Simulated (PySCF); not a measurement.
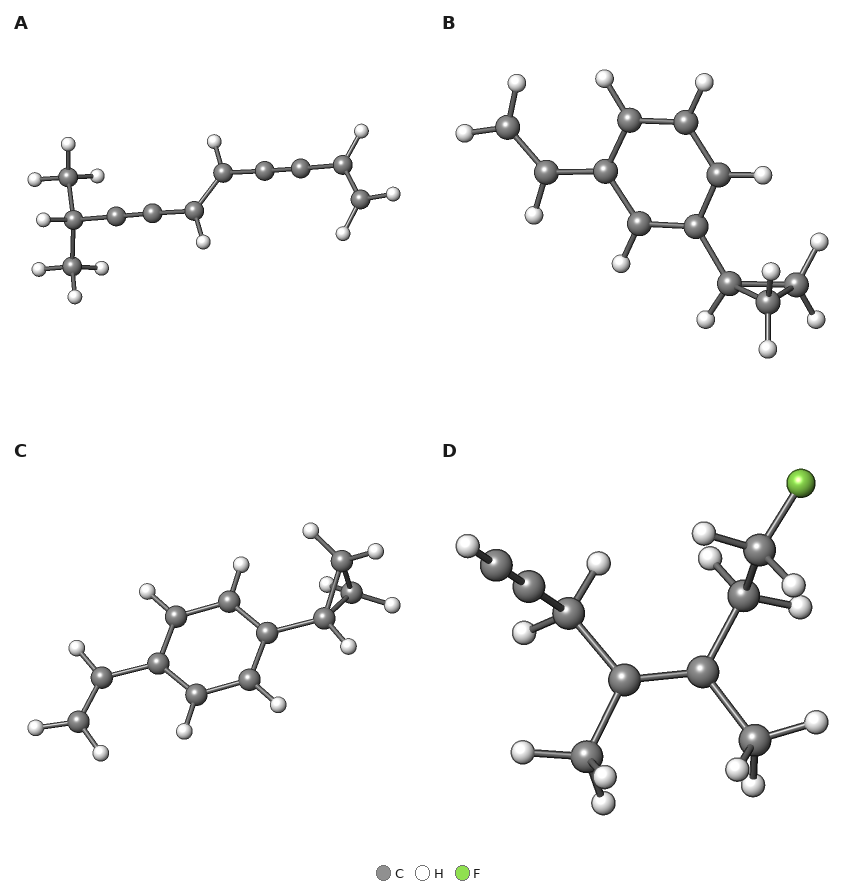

Simulated data, not a measurement (program: PySCF).

**Match each picture to its SMILES.**
(1) C=CC#C/C=C/C#CC(C)C
(2) C=Cc1cccc(C2CC2)c1
(3) C#CC/C(C)=C(/C)CCF
(4) C=Cc1ccc(C2CC2)cc1

A is (1), B is (2), C is (4), D is (3).

Cost: 4 timed runs behind this (inputs of 23 atoms) took 3.3 to 6.3 min of wall time each, on one thread (processor not recorded).
